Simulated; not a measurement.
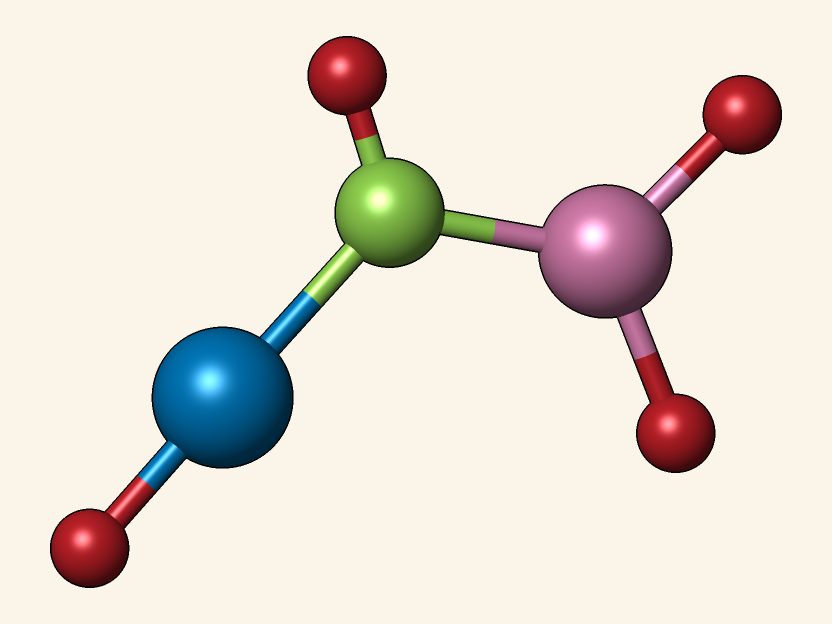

A ball-and-stick model of a molecule. Every bond is drawn as one stick, whatever its order. Colours: silicon pink, carbon green, zinc blue, hydrogen red.

Which formula does it have?

CH₄SiZn, 7 atoms: 1 carbon, 4 hydrogen, 1 silicon and 1 zinc.

How many bonds of each kind are drawn?

2 Si–H, 1 C–Si, 1 C–Zn, 1 C–H, 1 Zn–H.

The parts below concern this one geometry. Atoms keep their numbers from picture to picture. The computed structure is the end point of a PBE0-D4/def2-TZVP optimisation. No frequency run is at hand to confirm it as a minimum.

Shape

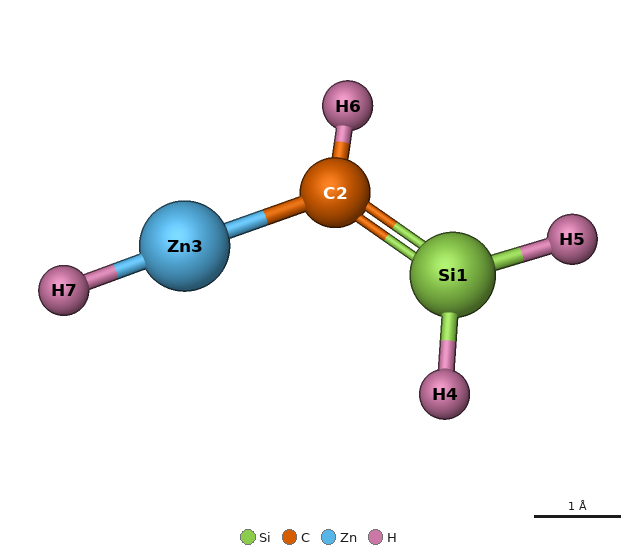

No frequency run is at hand to confirm it as a minimum.

Give these bond angles: C2–Si1–H4, C2–Si1–H5, H4–Si1–H5, Si1–C2–Zn3, Si1–C2–H6, Zn3–C2–H6, C2–Zn3–H7.

| angle | degrees |
| --- | --- |
| C2–Si1–H4 | 121.7 |
| C2–Si1–H5 | 125.9 |
| H4–Si1–H5 | 112.4 |
| Si1–C2–Zn3 | 122.9 |
| Si1–C2–H6 | 117.6 |
| Zn3–C2–H6 | 119.5 |
| C2–Zn3–H7 | 179.3 |

Electronic properties

No frequency run is at hand to confirm it as a minimum. Method: RKS PBE0-D4/def2-TZVPP.

Estimate the HOMO–LUMO gap.

5.19 eV.

Estimate the HOMO energy (Kohn–Sham orbital).

−6.67 eV.

Estimate the dispersion correction.

−11.9 kJ/mol.

Dipole moment

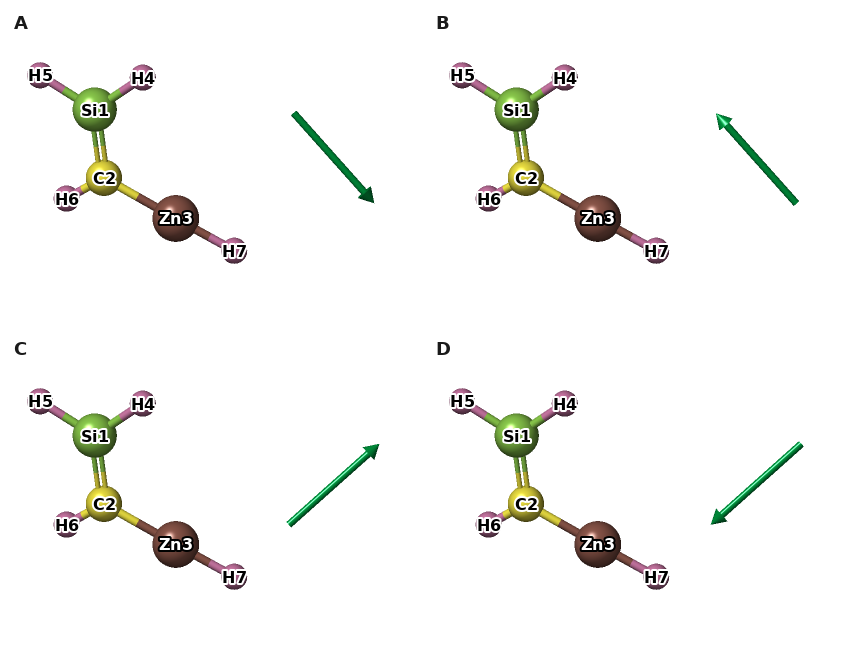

The same molecule four times, each with an arrow. No frequency run is at hand to confirm it as a minimum. Level of theory: RKS PBE0-D4/def2-TZVP.

Which arrow points along the dipole moment, from the negative to the positive end?

B. The dipole moment is 1.12 D; it points from the side of H7 to the side of H5 (the outermost atoms at the two ends).

Charges

The questions are on Mulliken charges. No frequency run is at hand to confirm it as a minimum. Method: RKS PBE0-D4/def2-TZVP.

Which atom carries the highest charge (most positive or least negative)?

Zn3 (0.22 e).

And the lowest?

C2 (−0.39 e).

List the Mulliken charges.

```tsv
atom	value (e)
Si1	0.08
C2	−0.39
Zn3	0.22
H4	0.00
H5	0.00
H6	0.15
H7	−0.05
```

Mulliken values depend strongly on the basis set and can even reverse the polarity of a bond.

Wall time of the runs with 7 atoms in the input: PBE0-D4/def2-TZVPP, 2.4 s; PBE0-D4/def2-TZVP relaxation, 16 s. They ran on 2 threads of Intel Xeon Platinum 8488C. Launch command: `dft run in.yaml --threads 2 --pin off --events-out ev --progress --plain --max-ram 4352MiB`. This isn't a like-for-like benchmark. The hosts were shared with other jobs. The program was a development build.
